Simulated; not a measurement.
# Band-structure calculation of MoTe2 (part 1 of 2)

The run: band-structure calculation of MoTe2 (Pmn2₁, 12 atoms in the cell). Method and program: DFT PBE+D3(BJ), spin-orbit coupling, plane waves, PAW.

Figures and captions count atoms from 1; the log counts them from 0 in places.

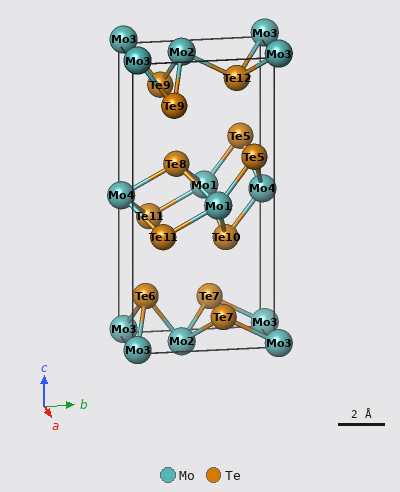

*The structure as given in the input (ball-and-stick view of the cell of the calculation, seen slightly off an axis; atoms are numbered from 1 in the order of the input).*

Input file:
```yaml
crystal:
  lattice:
    - [3.4700314887, 0.0, 0.0]
    - [0.0, 6.3315785234, 0.0]
    - [0.0, 0.0, 13.2755757828]
  atoms:
    - { symbol: Mo, position: [0.0, 0.6046469657, 0.4987231295] }
    - { symbol: Mo, position: [0.5, 0.3953530343, 0.9987231295] }
    - { symbol: Mo, position: [0.0, 0.0331176915, 0.0133519761] }
    - { symbol: Mo, position: [0.5, 0.9668823085, 0.5133519761] }
    - { symbol: Te, position: [0.0, 0.8602227053, 0.6611848782] }
    - { symbol: Te, position: [0.5, 0.1397772947, 0.1611848782] }
    - { symbol: Te, position: [0.0, 0.6427067186, 0.1126540882] }
    - { symbol: Te, position: [0.5, 0.3572932814, 0.6126540882] }
    - { symbol: Te, position: [0.0, 0.2928197524, 0.8510049598] }
    - { symbol: Te, position: [0.5, 0.7071802476, 0.3510049598] }
    - { symbol: Te, position: [0.0, 0.2145244511, 0.3989019682] }
    - { symbol: Te, position: [0.5, 0.7854755489, 0.8989019682] }
basis:
  ecutwfc: 420
kpoints:
  mp_grid: { grid: [10, 6, 4] }
  band_path:
    path:
      - [[0.0, 0.0, 0.0], [0.5, 0.0, 0.0], [0.5, 0.5, 0.0], [0.0, 0.5, 0.0], [0.0, 0.0, 0.0], [0.0, 0.0, 0.5], [0.5, 0.0, 0.5], [0.5, 0.5, 0.5], [0.0, 0.5, 0.5], [0.0, 0.0, 0.5]]
      - [[0.5, 0.0, 0.0], [0.5, 0.0, 0.5]]
      - [[0.0, 0.5, 0.0], [0.0, 0.5, 0.5]]
      - [[0.5, 0.5, 0.0], [0.5, 0.5, 0.5]]
    npoints: 10
hamiltonian:
  xc: pbe
  dispersion: d3bj
scf:
  occupations: { method: gaussian, width: 0.1 }
output:
  forces: true
  stress: true
  eigenvalues: true
  populations: true
  dos: { projected: true, de: 0.02 }
  bader: false
  write_density: true
  write_potential: true
  elf: true
  volumetric_format: npy
magnetization:
  noncollinear: true
  spin_orbit: true
```

Command:
```bash
dft run input.yaml --threads 8 --pin off --max-ram 22528MiB --backend cpu --events-out ev --progress --plain --runs-dir out
```

Output:
```
Engine: dft, aarch64-unknown-linux-gnu
Pseudopotentials: kind: paw_fr
Pseudopotential: Mo, paw_fr, valence charge 14, recommended cutoff 420 eV (normal), Mo.paw#standard-fr
Pseudopotential: Te, paw_fr, valence charge 16, recommended cutoff 420 eV (normal), Te.paw#standard-fr
Functional definition: PBE
  parameter kappa = 0.804
  parameter beta = 0.06672455060314922
  exchange = pbe_x(kappa = kappa, mu = beta*pi^2/3)
  correlation = pbe_c(beta = beta)
non-collinear run that drives no moment, with spin-orbit: no starting moment large enough to seed its density (crystal.atoms[].spin), no starting occupations that ask for one, no magnetisation constraint and no magnetic field, so the semilocal B_xc is pinned to zero
Crystal: 12 atoms, lattice volume = 291.675 Å³
Basis set: ecut = 420 eV, 5703 PW (Γ), exchange–correlation on 48×90×180 points (8 copies of the dense FFT grid, shifted against one another)
Bands: 222, of which v1, the nominal top of the filled ones, is band 184 counted from 1 (183 counted from 0)
Symmetry: 4 space group operations + 4 with time reversal
Magnetic group: BNS 31.124 (UNI 222), of the structure as read, at distance tolerance 6.6e-5 Å
k-points: 72 of 240 (time reversal used)
Projection manifold: j_resolved (fully-relativistic pseudo-atomic orbitals)
Non-local potential: Mo, projectors of the file, l = 0: 3, l = 1: 4, l = 2: 4, l = 3: 2
Non-local potential: Te, projectors of the file, l = 0: 2, l = 1: 4, l = 2: 4, l = 3: 4
PAW form: soft (Blöchl's): semilocal exchange-correlation on the pseudo side does not see the compensation charge
PAW one-centre angular grid: Mo, 590 points (default); XC on 64 Gauss nodes
PAW one-centre angular grid: Te, 590 points (default); XC on 64 Gauss nodes
Initial density: superposition of atomic densities (chi_scale 0.1, normalization cell, long waves kept (reshape's long-wave potential 0.01 eV rms))
Initial wavefunctions: pseudopotential atomic-orbital guess
Functional: x = pbe(κ = 0.804, μ = 0.2195149727645171), c = pbe(β = 0.06672455060314922)
SCF iter   1: F=—  HF=-75702.071874 eV  |F-HF|=—  |Δ(HF+E_count)|=         —  Δρ=5.28e-2  dr2=1.02e1  dr2_m=0.00e0 (ungated)  ethr=3.10e-3  |M|=0.00e0 ∫|m|=0.00e0 μB  |m|>n=0.0e0 m-floor=0.0e0 τ_xc=0.0e0  β_m=0.30  ⟨swp⟩=8.4  Hψ=79007  notcnv=0  defer=186
preconditioner: auto → Kerker (q_TF=auto, 2.527 Å⁻¹)  [metal: Δε(μ)=0.005 eV  Ē_g=7.630 eV  σ=0.100 eV  W_gap=0.03  n_scr=84 (ndim 8)  ℏωp=18.4 eV  f_vac=0.001  D(μ)=3.24/eV (n_scr^D=14)]
spin=Noncollinear: Kerker preconditioning applied to the charge; magnetization (m_x, m_y, m_z) channels mix plain (no charge-response kernel on spin).
SCF iter   2: F=—  HF=-75700.513232 eV  |F-HF|=—  |Δ(HF+E_count)|=    1.56e0  Δρ=3.16e-2  dr2=3.75e0  dr2_m=0.00e0 (ungated)  ethr=3.10e-3  |M|=0.00e0 ∫|m|=0.00e0 μB  |m|>n=0.0e0 m-floor=0.0e0 τ_xc=0.0e0  β_m=0.47  ⟨swp⟩=2.0  Hψ=19344  notcnv=0  defer=2118
SCF iter   3: F=—  HF=-75699.775072 eV  |F-HF|=—  |Δ(HF+E_count)|=   7.38e-1  Δρ=1.38e-2  dr2=1.74e0  dr2_m=0.00e0 (ungated)  ethr=2.04e-3  |M|=0.00e0 ∫|m|=0.00e0 μB  |m|>n=0.0e0 m-floor=0.0e0 τ_xc=0.0e0  β_m=0.73  ⟨swp⟩=2.0  Hψ=17874  notcnv=0  defer=2118
SCF iter   4: F=—  HF=-75699.486691 eV  |F-HF|=—  |Δ(HF+E_count)|=   2.88e-1  Δρ=4.54e-3  dr2=1.62e-1  dr2_m=0.00e0 (ungated)  ethr=9.46e-4  |M|=0.00e0 ∫|m|=0.00e0 μB  |m|>n=0.0e0 m-floor=0.0e0 τ_xc=0.0e0  β_m=0.81  ⟨swp⟩=2.2  Hψ=18570  notcnv=0  defer=2114
SCF iter   5: F=—  HF=-75699.455852 eV  |F-HF|=—  |Δ(HF+E_count)|=   3.08e-2  Δρ=2.65e-3  dr2=6.16e-2  dr2_m=0.00e0 (ungated)  ethr=8.83e-5  |M|=0.00e0 ∫|m|=0.00e0 μB  |m|>n=0.0e0 m-floor=0.0e0 τ_xc=0.0e0  β_m=0.76  ⟨swp⟩=2.1  Hψ=20748  notcnv=0  defer=2106
SCF iter   6: F=—  HF=-75699.452583 eV  |F-HF|=—  |Δ(HF+E_count)|=   3.27e-3  Δρ=1.61e-3  dr2=1.97e-2  dr2_m=0.00e0 (ungated)  ethr=3.35e-5  |M|=0.00e0 ∫|m|=0.00e0 μB  |m|>n=0.0e0 m-floor=0.0e0 τ_xc=0.0e0  β_m=0.75  ⟨swp⟩=2.0  Hψ=17522  notcnv=0  defer=2100
SCF iter   7: F=—  HF=-75699.451789 eV  |F-HF|=—  |Δ(HF+E_count)|=   7.94e-4  Δρ=4.67e-4  dr2=1.71e-3  dr2_m=0.00e0 (ungated)  ethr=1.07e-5  |M|=0.00e0 ∫|m|=0.00e0 μB  |m|>n=0.0e0 m-floor=0.0e0 τ_xc=0.0e0  β_m=0.87  ⟨swp⟩=1.9  Hψ=16761  notcnv=0  defer=2100
SCF iter   8: F=—  HF=-75699.451948 eV  |F-HF|=—  |Δ(HF+E_count)|=   1.59e-4  Δρ=1.28e-4  dr2=8.56e-5  dr2_m=0.00e0 (ungated)  ethr=9.29e-7  |M|=0.00e0 ∫|m|=0.00e0 μB  |m|>n=0.0e0 m-floor=0.0e0 τ_xc=0.0e0  β_m=0.93  ⟨swp⟩=2.0  Hψ=18233  notcnv=0  defer=2100
SCF iter   9: F=—  HF=-75699.451992 eV  |F-HF|=—  |Δ(HF+E_count)|=   4.37e-5  Δρ=3.67e-5  dr2=8.54e-6  dr2_m=0.00e0 (ungated)  ethr=4.65e-8  |M|=0.00e0 ∫|m|=0.00e0 μB  |m|>n=0.0e0 m-floor=0.0e0 τ_xc=0.0e0  β_m=0.97  ⟨swp⟩=2.0  Hψ=20813  notcnv=0  defer=2100
SCF iter  10: F=—  HF=-75699.451994 eV  |F-HF|=—  |Δ(HF+E_count)|=   2.07e-6  Δρ=9.13e-6  dr2=6.85e-7  dr2_m=0.00e0 (ungated)  ethr=4.64e-9  |M|=0.00e0 ∫|m|=0.00e0 μB  |m|>n=0.0e0 m-floor=0.0e0 τ_xc=0.0e0  β_m=0.98  ⟨swp⟩=2.0  Hψ=19072  notcnv=0  defer=2100
SCF iter  11: F=—  HF=-75699.451994 eV  |F-HF|=—  |Δ(HF+E_count)|=   6.03e-8  Δρ=3.45e-6  dr2=1.20e-7  dr2_m=0.00e0 (ungated)  ethr=3.72e-10  |M|=0.00e0 ∫|m|=0.00e0 μB  |m|>n=0.0e0 m-floor=0.0e0 τ_xc=0.0e0  β_m=0.99  ⟨swp⟩=2.0  Hψ=18933  notcnv=0  defer=2100
SCF iter  12: F=-75699.451994 eV  HF=-75699.451994 eV  |F-HF|=9.37e-9  |Δ(HF+E_count)|=   5.86e-9  Δρ=1.53e-6  dr2=2.12e-8  dr2_m=0.00e0 (ungated)  ethr=5.43e-11  |M|=0.00e0 ∫|m|=0.00e0 μB  |m|>n=0.0e0 m-floor=0.0e0 τ_xc=0.0e0  ⟨swp⟩=16.5  Hψ=118962  notcnv=0
SCF 1 converged in 12 iterations: F = -75699.451994 eV  dr2 = 2.12e-8
  greatest PAW one-centre occupation: 0.998 electrons in one spin orbital (limit 2), on the Mo atom at site 1 (counted from 0), in its partial waves of l = 0
```

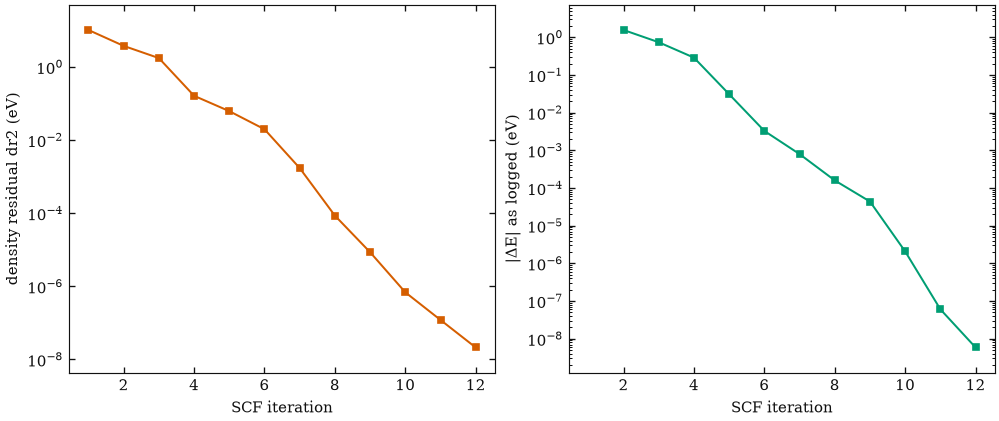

*Convergence of the self-consistent field: density residual dr2 and size of the energy change against the SCF iteration.*

The residual falls at every step.

```
NSCF: frozen V_eff on 124 k-points
SCF converged after 12 iterations
Magnetization: |M| = 0.0000 μB,  M = (+0.0000, +0.0000, +0.0000) μB
Absolute magnetization: 0.0000 μB (∫|m|)
  site 0: m = (+0.0000, +0.0000, +0.0000) μB, |m| = 0.0000 μB  (R = 1.11 Å)
  site 1: m = (+0.0000, +0.0000, +0.0000) μB, |m| = 0.0000 μB  (R = 1.11 Å)
  site 2: m = (+0.0000, +0.0000, +0.0000) μB, |m| = 0.0000 μB  (R = 1.12 Å)
  site 3: m = (+0.0000, +0.0000, +0.0000) μB, |m| = 0.0000 μB  (R = 1.12 Å)
  site 4: m = (+0.0000, +0.0000, +0.0000) μB, |m| = 0.0000 μB  (R = 1.11 Å)
  site 5: m = (+0.0000, +0.0000, +0.0000) μB, |m| = 0.0000 μB  (R = 1.11 Å)
  site 6: m = (+0.0000, +0.0000, +0.0000) μB, |m| = 0.0000 μB  (R = 1.15 Å)
  site 7: m = (+0.0000, +0.0000, +0.0000) μB, |m| = 0.0000 μB  (R = 1.15 Å)
  site 8: m = (+0.0000, +0.0000, +0.0000) μB, |m| = 0.0000 μB  (R = 1.11 Å)
  site 9: m = (+0.0000, +0.0000, +0.0000) μB, |m| = 0.0000 μB  (R = 1.11 Å)
  site 10: m = (+0.0000, +0.0000, +0.0000) μB, |m| = 0.0000 μB  (R = 1.15 Å)
  site 11: m = (+0.0000, +0.0000, +0.0000) μB, |m| = 0.0000 μB  (R = 1.15 Å)
Free energy (F): -75699.451994 eV
Harris-Foulkes:  -75699.451994 eV  (|F-HF|=9.37e-9)
Internal energy: -75699.431466 eV  (E = F + TS)
E sigma→0 (E₀):  -75699.441730 eV
Entropy (-TS):   -0.020528 eV (-1.711 meV/atom)
Fermi energy:    13.311179 eV
--- Per-component energies (eV) ---
  E_band       = -2200.879050
  E_kinetic    = 3223.195037
  E_local      = -14006.165021  (includes V_loc(G=0)·N_el)
  E_nonlocal   = -1903.722775
  E_hartree    = 7932.134021
  E_xc         = -1734.536478
  E_vxc        = -1757.336716  (∫ρ·V_xc dr)
  E_paw        = -50135.114625  (= ΣΔE_a)
  E_vpaw       = -3621.112623  (= ΣTr[D̂ρ^β])
  E_aug_tail   = -0.001240  (compensation charges beyond the density's cutoff)
  E_ewald      = -19068.607602
  E_disp       = -6.612784  (pairwise vdW)
  E_smearing   = -0.020528  (= −TS)
  E_closure    = 0.000000  (closes the sum)
  Σ components = -75699.451994   (vs F -75699.451994, Δ=0.00e0)
--- Forces (eV/Å), atoms counted from 1 ---
  atom   1  Mo     0.00000000     0.00029494    -0.00025740
  atom   2  Mo     0.00000000    -0.00029494    -0.00025740
  atom   3  Mo     0.00000000     0.00108220    -0.00400273
  atom   4  Mo     0.00000000    -0.00108220    -0.00400273
  atom   5  Te     0.00000000    -0.00083411     0.00712278
  atom   6  Te     0.00000000     0.00083411     0.00712278
  atom   7  Te     0.00000000    -0.00543731     0.01361027
  atom   8  Te     0.00000000     0.00543731     0.01361027
  atom   9  Te     0.00000000    -0.00398833    -0.00785678
  atom  10  Te     0.00000000     0.00398833    -0.00785678
  atom  11  Te     0.00000000    -0.00597015    -0.00861639
  atom  12  Te     0.00000000     0.00597015    -0.00861639
  max |Σ_I F_I| component: 4.88e-7 eV/Å
--- Stress (GPa, compression-positive) ---
        0.195143      -0.000000       0.000000
       -0.000000       0.018347       0.000000
        0.000000       0.000000       0.208544
  P = ⅓ Tr σ = 0.1407 GPa (1.407 kbar)
--- Band table (eV; the first three rows and the last of 72) ---
  k-point 0: bands = ["-47.8132", "-47.8132", "-47.8132", "-47.8132", "-47.7524", "-47.7524", "-47.7524", "-47.7524", "-24.6520", "-24.6520", "-24.6520", "-24.6520", "-24.6350", "-24.6350", "-24.6349", "-24.6349", "-24.6161", "-24.6161", "-24.6161", "-24.6161", "-24.5996", "-24.5996", "-24.5994", "-24.5994", "-24.5744", "-24.5744", "-24.5744", "-24.5744", "-24.5665", "-24.5665", "-24.5665", "-24.5665", "-24.5198", "-24.5198", "-24.5197", "-24.5197", "-24.5149", "-24.5149", "-24.5148", "-24.5148",
      "-23.7206", "-23.7206", "-23.7204", "-23.7204", "-23.5724", "-23.5724", "-23.5723", "-23.5723", "-23.1881", "-23.1881", "-23.1879", "-23.1879", "-23.1747", "-23.1747", "-23.1741", "-23.1741", "-23.1659", "-23.1659", "-23.1657", "-23.1657", "-23.1516", "-23.1516", "-23.1505", "-23.1505", "-23.1365", "-23.1365", "-23.1354", "-23.1354", "-23.1200", "-23.1200", "-23.1197", "-23.1197", "-23.1067", "-23.1067", "-23.1064", "-23.1064", "-23.0991", "-23.0991", "-23.0988", "-23.0988",
      "-23.0829", "-23.0829", "-23.0817", "-23.0817", "-23.0770", "-23.0770", "-23.0766", "-23.0766", "-23.0414", "-23.0414", "-23.0411", "-23.0411", "-23.0245", "-23.0245", "-23.0245", "-23.0245", "-21.2636", "-21.2636", "-21.2635", "-21.2635", "-21.1218", "-21.1218", "-21.1217", "-21.1217", "-21.1023", "-21.1023", "-21.1022", "-21.1022", "-20.9338", "-20.9338", "-20.9337", "-20.9337", "-0.1389", "-0.1389", "0.3502", "0.3502", "0.7575", "0.7575", "1.5469", "1.5469",
      "1.7525", "1.7525", "1.9895", "1.9895", "2.0651", "2.0651", "2.3796", "2.3796", "7.0887", "7.0887", "7.2232", "7.2232", "7.5494", "7.5494", "7.9196", "7.9196", "8.4533", "8.4533", "8.7982", "8.7982", "8.9335", "8.9335", "9.0653", "9.0653", "9.4946", "9.4946", "10.5107", "10.5107", "10.6157", "10.6157", "10.6420", "10.6420", "10.6956", "10.6956", "10.7151", "10.7151", "11.0282", "11.0282", "11.1506", "11.1506",
      "11.2460", "11.2460", "11.4156", "11.4156", "11.7578", "11.7578", "11.9608", "11.9608", "12.1802", "12.1802", "12.4268", "12.4268", "12.6197", "12.6197", "12.7956", "12.7956", "12.8997", "12.8997", "13.0423", "13.0423", "13.3487", "13.3487", "13.5584", "13.5584", "13.7137", "13.7137", "13.9236", "13.9236", "14.0663", "14.0663", "14.2439", "14.2439", "14.3754", "14.3754", "14.9567", "14.9567", "15.1959", "15.1959", "15.2331", "15.2331",
      "15.6112", "15.6112", "15.9618", "15.9618", "16.0338", "16.0338", "16.1212", "16.1212", "16.2930", "16.2930", "16.4065", "16.4065", "16.8356", "16.8356", "16.9524", "16.9524", "17.7754", "17.7754", "17.8637", "17.8637", "18.3461", "18.3461"]
```

Time and hardware: the PBE+D3(BJ) single point with spin-orbit coupling behind this (12 atoms in its input) took 30 min on 8 threads of Arm Neoverse N1, with a peak memory of 14 GiB. The host was shared, so the time is rough. The program was a development build.
